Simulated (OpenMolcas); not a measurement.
# C6H13Cl: single-point calculation (part 3 of 3)

Continued. System: C6H13Cl (2-chlorohexane), SMILES CCCCC(C)Cl. Method: CASSCF/ANO-RCC-VDZ, DKH2 (OpenMolcas 26.06). The geometry comes from this level: GFN2-xTB.

Geometry of the input (Å):
```
C  0.0145  -2.4408  -1.1931
C  0.2756  -2.1001  0.2694
C  0.7771  -0.6709  0.4767
C  -0.2824  0.3850  0.1669
C  0.2045  1.8025  0.4346
C  -0.7920  2.8582  -0.0094
Cl 0.5011  2.0101  2.1978
H  0.9065  -2.2633  -1.7901
H  -0.7969  -1.8419  -1.5985
H  -0.2594  -3.4887  -1.2922
H  1.0274  -2.7888  0.6611
H  -0.6393  -2.2485  0.8470
H  1.6522  -0.5008  -0.1555
H  1.0907  -0.5566  1.5161
H  -1.1753  0.1931  0.7658
H  -0.5629  0.3283  -0.8869
H  1.1757  1.9671  -0.0404
H  -1.7500  2.7071  0.4828
H  -0.9374  2.7952  -1.0861
H  -0.4295  3.8538  0.2342
```

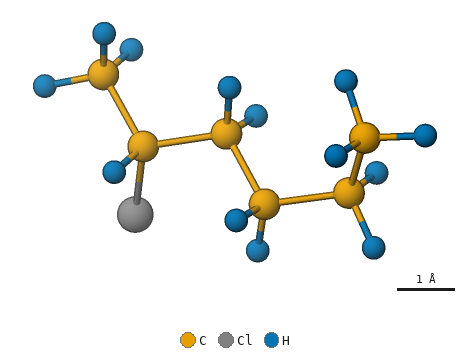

Fig. 1: The structure (ball-and-stick view, seen at a tilt).

The program's output, continued
```
   17 H17       4 C4      4.084573        2.161463
    9 H9        2 C2      4.099527        2.169376
   16 H16       9 H9      4.338577        2.295876
   17 H17       7 CL7     4.418258        2.338041
   14 H14      11 H11     4.518627        2.391155
   11 H11      10 H10     4.613753        2.441493
   16 H16      13 H13     4.678498        2.475755
   12 H12       9 H9      4.694296        2.484115
   20 H20      17 H17     4.709805        2.492321
   19 H19      17 H17     4.722155        2.498857
   15 H15      12 H12     4.726335        2.501069
   12 H12      10 H10     4.727592        2.501734
   15 H15      14 H14     4.728081        2.501993
   19 H19      16 H16     4.730261        2.503146
   13 H13      11 H11     4.740263        2.508439
   11 H11       8 H8      4.742903        2.509836
   14 H14      12 H12     4.744194        2.510519
   17 H17      13 H13     4.754831        2.516148
   13 H13       8 H8      4.756096        2.516818
    6 C6        4 C4      4.783495        2.531317
   17 H17      16 H16     4.789982        2.534749
    5 C5        3 C3      4.798362        2.539184
    4 C4        2 C2      4.816977        2.549034
    3 C3        1 C1      4.818712        2.549953
   18 H18      15 H15     4.902575        2.594331
   16 H16       6 C6      5.078810        2.687590
    7 CL7       6 C6      5.092918        2.695056
    7 CL7       4 C4      5.133430        2.716494
   17 H17       3 C3      5.135571        2.717627
   14 H14       7 CL7     5.140712        2.720347
   14 H14       5 C5      5.182233        2.742320
   13 H13       1 C1      5.183024        2.742738
   12 H12       4 C4      5.183903        2.743203
   15 H15       2 C2      5.213192        2.758702
   18 H18       4 C4      5.225344        2.765133
    8 H8        3 C3      5.240543        2.773176
   13 H13       5 C5      5.260540        2.783758
   19 H19       4 C4      5.280464        2.794301
   15 H15       6 C6      5.294821        2.801898
   16 H16       2 C2      5.323951        2.817314
   16 H16       1 C1      5.376670        2.845211
   20 H20       7 CL7     5.385337        2.849798
    9 H9        3 C3      5.396619        2.855768
   15 H15       7 CL7     5.398975        2.857014
    9 H9        4 C4      5.457610        2.888043
   18 H18       7 CL7     5.507861        2.914634
   17 H17      14 H14     5.605594        2.966353
   18 H18      16 H16     5.651573        2.990684
--

            Nuclear Potential Energy            378.68267295 au

--- Stop Module: gateway /rc=_RC_ALL_IS_WELL_ ---

--- Start Module: seward ---

                                              &SEWARD

                       available to each process: 1.9 GB of memory, 1 thread

               SEWARD will generate:
                  Multipole Moment integrals up to order  2
                  Kinetic Energy integrals
                  Nuclear Attraction integrals (point charge)
                  One-Electron Hamiltonian integrals
                  Velocity integrals
                  Relativistic Douglas-Kroll-Hess integrals:
                    - Parametrization         : EXP
                    - DKH order of Hamiltonian: 2
                    - DKH order of Properties : 0
                         - multipole moment operators
                         - electric potential operators
                         - contact operators
                  Orbital angular momentum around (  0.3020   1.0456   1.1998 )
                  Velocity quadrupole around (  0.3020   1.0456   1.1998 )
                  Atomic mean-field integrals
                  RI decomposed two-electron repulsion integrals stored Cholesky style
                   - acCD auxiliary basis
                   - CD Threshold:   1.00E-04

                   Integrals are discarded if absolute value <: 1.00E-14
                   Integral cutoff threshold is set to       <: 1.00E-16

            Nuclear Potential Energy            378.68267295 au

      Basis set specifications :
      Symmetry species         a
      Basis functions           93

--- Stop Module: seward /rc=_RC_ALL_IS_WELL_ ---
--- Module seward spent 1 second ---

>>> COPY step2.RunFile RUNFIL2

--- Start Module: expbas ---

                                              &EXPBAS

                       available to each process: 1.9 GB of memory, 1 thread

 Header on input orbitals file:
* RASSCF average (pseudo-natural) orbitals

 Information from input runfile
           Number of symmetries    1
      Number of basis functions   52

 Information from expanded basis set runfile
           Number of symmetries    1
      Number of basis functions   93
 New orbitals have been built in file EXPORB
--- Stop Module: expbas /rc=_RC_ALL_IS_WELL_ ---

--- Start Module: rasscf ---

                                              &RASSCF

                       available to each process: 1.9 GB of memory, 1 thread

      Header of the ONEINT file:
      --------------------------

      OrdInt status: non-squared

      Cartesian coordinates in angstrom:
      -----------------------------------------------------
      No.  Label        X            Y            Z
      -----------------------------------------------------
       1   C1         0.01446000  -2.44084000  -1.19308000
       2   C2         0.27558000  -2.10008000   0.26941000
       3   C3         0.77714000  -0.67094000   0.47666000
       4   C4        -0.28240000   0.38502000   0.16688000
       5   C5         0.20449000   1.80247000   0.43461000
       6   C6        -0.79198000   2.85824000  -0.00940000
       7   CL7        0.50115000   2.01006000   2.19780000
       8   H8         0.90648000  -2.26326000  -1.79012000
       9   H9        -0.79693000  -1.84193000  -1.59855000
      10   H10       -0.25937000  -3.48873000  -1.29217000
      11   H11        1.02741000  -2.78883000   0.66109000
      12   H12       -0.63931000  -2.24846000   0.84700000
      13   H13        1.65224000  -0.50081000  -0.15550000
      14   H14        1.09067000  -0.55665000   1.51607000
      15   H15       -1.17535000   0.19314000   0.76578000
      16   H16       -0.56292000   0.32830000  -0.88694000
      17   H17        1.17566000   1.96711000  -0.04042000
      18   H18       -1.75003000   2.70714000   0.48276000
      19   H19       -0.93742000   2.79525000  -1.08606000
      20   H20       -0.42955000   3.85379000   0.23418000
      -----------------------------------------------------
      Nuclear repulsion energy =  378.68267295

++    Wave function specifications:
      -----------------------------

      Number of closed shell electrons          58
      Number of electrons in active shells       8
      Max number of holes in RAS1 space          0
      Max nr of electrons in RAS3 space          0
      Number of inactive orbitals               29
      Number of active orbitals                  8
      Number of secondary orbitals              56
      Spin quantum number                      0.0
      State symmetry                             1
--

++    Orbital specifications:
      -----------------------

      Symmetry species                           1
                                                 a
      Frozen orbitals                            0
      Inactive orbitals                         29
      Active orbitals                            8
      RAS1 orbitals                              0
      RAS2 orbitals                              8
      RAS3 orbitals                              0
      Secondary orbitals                        56
      Deleted orbitals                           0
      Number of basis functions                 93
--

++    CI expansion specifications:
      ----------------------------

      Number of CSFs                          1764
      Number of spin combinations             2485
      Number of determinants                  4900
      Number of root(s) required                 1
      Root chosen for geometry opt.              1
      CI root used                               1

      highest root included in the CI            1
      max. size of the explicit Hamiltonian    200
--

++    Optimization specifications:
      ----------------------------

      RASSCF algorithm: LK RI/DF
      Maximum number of macro iterations       200
      Maximum number of SX iterations          100
      Threshold for RASSCF energy            1.000E-08
      Threshold for max MO rotation          1.000E-01
      Threshold for max BLB element          1.000E-04
      Level shift parameter                  5.000E-01
      Make Quasi-Newton update
--

      The MO-coefficients are taken from the file:
      step2.ExpOrb
      Title:Basis set expanded orbital file EXPORB

      Total molecular charge    0.00

      ************************************************************************************************************************
      *                                            Wave function control section                                             *
      ************************************************************************************************************************

                                         RASSCF iterations: Energy and convergence statistics
                                         ----------------------------------------------------

          iter iter root      energy       change     param      element    value   shift minimum  type update hh:mm:ss
 Nr of preliminary CI iterations:   4
        1   1   13    1  -695.57183741    0.00E+00   5.99E-02   13  53 1  2.23E-01*  0.00   0.00    SX    NO    0:00:00
        2   4   13    1  -695.78622490   -2.14E-01*  3.17E-02   13  53 1  4.45E-02*  0.00   0.00    SX    NO    0:00:00
        3   1   13    1  -695.80282008   -1.66E-02* -1.31E-02   13  53 1  1.16E-02*  0.00   0.00    SX    NO    0:00:00
        4   3   12    1  -695.80417282   -1.35E-03*  8.66E-03   22  45 1 -2.93E-03*  0.00   0.00    SX    NO    0:00:00
        5   3   11    1  -695.80431686   -1.44E-04*  5.98E-03   29  70 1  1.34E-03*  0.00   1.03    QN   YES    0:00:00
        6   3   10    1  -695.80435285   -3.60E-05* -1.90E-03   22  45 1  3.34E-04*  0.00   1.15    QN   YES    0:00:00
        7   3    9    1  -695.80435678   -3.93E-06*  1.61E-03   29  70 1  2.05E-04*  0.00   1.30    QN   YES    0:00:00
        8   4    9    1  -695.80435782   -1.04E-06* -3.25E-04   29  70 1 -8.90E-05   0.00   0.91    QN   YES    0:00:00
        9   3    8    1  -695.80435794   -1.25E-07* -4.87E-04   29  70 1  3.79E-05   0.00   2.50    LS   YES    0:00:00
       10   3    9    1  -695.80435786    8.03E-08* -2.49E-04   29  70 1  1.30E-04*  0.00   0.27    LS   YES    0:00:00
       11   3    8    1  -695.80435794   -7.93E-08*  3.16E-04   29  70 1  6.00E-05   0.00   2.50    QN   YES    0:00:00
       12   3    7    1  -695.80435799   -5.01E-08*  3.04E-04   29  70 1  2.49E-05   0.00   1.21    QN   YES    0:00:00
       13   3    6    1  -695.80435801   -1.44E-08* -1.04E-04   30  62 1  4.04E-06   0.00   1.10    QN   YES    0:00:00
       14   1    5    1  -695.80435801   -3.52E-09   5.23E-05   33  67 1  2.24E-06   0.00   1.07    QN   YES    0:00:00
      Convergence after 14 iterations
       15   1    5    1  -695.80435801   -6.75E-10   5.23E-05   29  70 1 -3.02E-06   0.00   1.07    QN   YES    0:00:00

      ************************************************************************************************************************
                                                      Wave function printout:
                       occupation of active orbitals, and spin coupling of open shells (u,d: Spin up or down)
      ************************************************************************************************************************

      Note: transformation to natural orbitals
      has been made, which may change the order of the CSFs.

      printout of CI-coefficients larger than  0.05 for root  1
      energy=    -695.804358
      conf/sym  11111111     Coeff  Weight
             1  22220000   0.97712 0.95476
            20  22200200  -0.05457 0.00298
            88  20222000  -0.10903 0.01189
           113  02220020  -0.05642 0.00318

      Natural orbitals and occupation numbers for root  1
      sym 1:   1.978590   1.968833   1.983338   1.977095   0.031561   0.021324   0.019066   0.020193

      ************************************************************************************************************************
      *                                                    Final results                                                     *
      ************************************************************************************************************************

++    Final optimization conditions:
      ------------------------------

      Average CI energy                            -695.80435801
      RASSCF energy for state  1                   -695.80435801
      Super-CI energy                                -0.00000000
      RASSCF energy change                            0.00000000
      Max change in MO coefficients              -6.091E-05
      Max non-diagonal density matrix element     5.232E-05
      Maximum BLB matrix element                 -3.025E-06
      (orbital pair  29,  70 in symmetry   1)
      Norm of electronic gradient            1.179E-05
--

      Final state energy(ies):
      ------------------------

::    RASSCF root number  1 Total energy:   -695.80435801
      Von Neumann Entropy (Root   1) =  0.36131

      Mulliken population analysis for root number:  1
      -----------------------------------------------

++    Molecular charges:
      ------------------

      Mulliken charges per centre
      ---------------------------

                C1      C2      C3      C4      C5      C6      CL7     H8      H9      H10     H11     H12
      Total    6.2360  6.1841  6.2015  6.1417  6.2491  6.2112 17.0878  0.9212  0.9130  0.9231  0.9131  0.9122

      N-E     -0.2360 -0.1841 -0.2015 -0.1417 -0.2491 -0.2112 -0.0878  0.0788  0.0870  0.0769  0.0869  0.0878

                H13     H14     H15     H16     H17     H18     H19     H20
      Total    0.9075  0.8713  0.8812  0.8879  0.8584  0.8961  0.9063  0.8971

      N-E      0.0925  0.1287  0.1188  0.1121  0.1416  0.1039  0.0937  0.1029

      Total electronic charge=   66.000000

      Total            charge=   -0.000000
--

      Expectation values of various properties for root number:  1
      -----------------------------------------------------------

++    Molecular properties:
      ---------------------

      Charge (e):
                      =   -0.0000
      Dipole Moment (debye):
      Origin of the operator (angstrom)=    0.1598    0.5533    0.6349
                   X= -4.9733E-01               Y= -5.3787E-01               Z= -2.3551E+00           Total=  2.4664E+00
      Quadrupole Moment (debye*angstrom):
      Origin of the operator (angstrom)=    0.1598    0.5533    0.6349
                  XX= -5.4273E+01              XY= -9.2583E-01              XZ= -8.2914E-01              YY= -5.4810E+01
                  YZ= -3.9162E+00              ZZ= -5.7661E+01
      In traceless form (debye*angstrom)
                  XX=  1.9626E+00              XY= -1.3887E+00              XZ= -1.2437E+00              YY=  1.1565E+00
                  YZ= -5.8743E+00              ZZ= -3.1191E+00
--

      LoProp population analysis for root number:  1
      -----------------------------------------------

++    LoProp analysis:
      ----------------

++    Static properties:
      ------------------

      LoProp Charges per center

                   C1       C2       C3       C4       C5       C6       CL7      H8       H9       H10
      Nuclear      6.0000   6.0000   6.0000   6.0000   6.0000   6.0000  17.0000   1.0000   1.0000   1.0000
      Electronic  -6.2880  -6.1507  -6.1604  -6.1562  -6.0056  -6.2886 -17.1595  -0.9101  -0.9105  -0.9050

      Total       -0.2880  -0.1507  -0.1604  -0.1562  -0.0056  -0.2886  -0.1595   0.0899   0.0895   0.0950

                   H11      H12      H13      H14      H15      H16      H17      H18      H19      H20
      Nuclear      1.0000   1.0000   1.0000   1.0000   1.0000   1.0000   1.0000   1.0000   1.0000   1.0000
      Electronic  -0.9137  -0.9174  -0.9228  -0.9036  -0.9142  -0.9086  -0.8967  -0.8959  -0.8999  -0.8927

      Total        0.0863   0.0826   0.0772   0.0964   0.0858   0.0914   0.1033   0.1041   0.1001   0.1073
--

      Natural Bond Order analysis for root number:  1

++    Natural Bond Order analysis
      ---------------------------
      Based on LoProp computed density
      -------------------------------------------------------------------------------------
      Atom A       Atom B       Bond Order
      -------------------------------------------------------------------------------------
      NBO located      1.000 non-bonded electrons on atom C1
      NBO located      1.000 non-bonded electrons on atom C2
      NBO located      1.000 non-bonded electrons on atom C3
      NBO located      0.999 non-bonded electrons on atom C4
      NBO located      0.999 non-bonded electrons on atom C5
      NBO located      0.999 non-bonded electrons on atom C6
      NBO located      0.975 non-bonded electrons on atom CL7
      NBO located      0.981 non-bonded electrons on atom CL7
      NBO located      0.998 non-bonded electrons on atom CL7
      NBO located      1.000 non-bonded electrons on atom CL7
      NBO located      1.000 non-bonded electrons on atom CL7
      NBO located      1.000 non-bonded electrons on atom CL7
      NBO located      1.000 non-bonded electrons on atom CL7
      The remaining   25.175 electrons are to be considered as diffuse
--

--

      Average orbitals are written to the RASORB file
      Natural orbitals for root   1 are written to the RASORB.1 file
      Spin density orbitals for root   1 are written to the SPDORB.1 file

--- Stop Module: rasscf /rc=_RC_ALL_IS_WELL_ ---
--- Module rasscf spent 3 seconds ---

.##################.
.# Happy landing! #.
.##################.

    Timing: Wall=17.06 User=16.12 System=0.92
```

Results in brief

- outcome: converged
- total energy: −695.804358 hartree
- CASSCF energy: −695.804358 hartree
- basis functions: 93
- wall time: 17 s
- peak memory: 0.41 GiB

Notes

Also noted for this run: an active orbital turned away from the chosen space.

Hardware used: one thread of Arm Neoverse V2. The host was shared with other jobs.
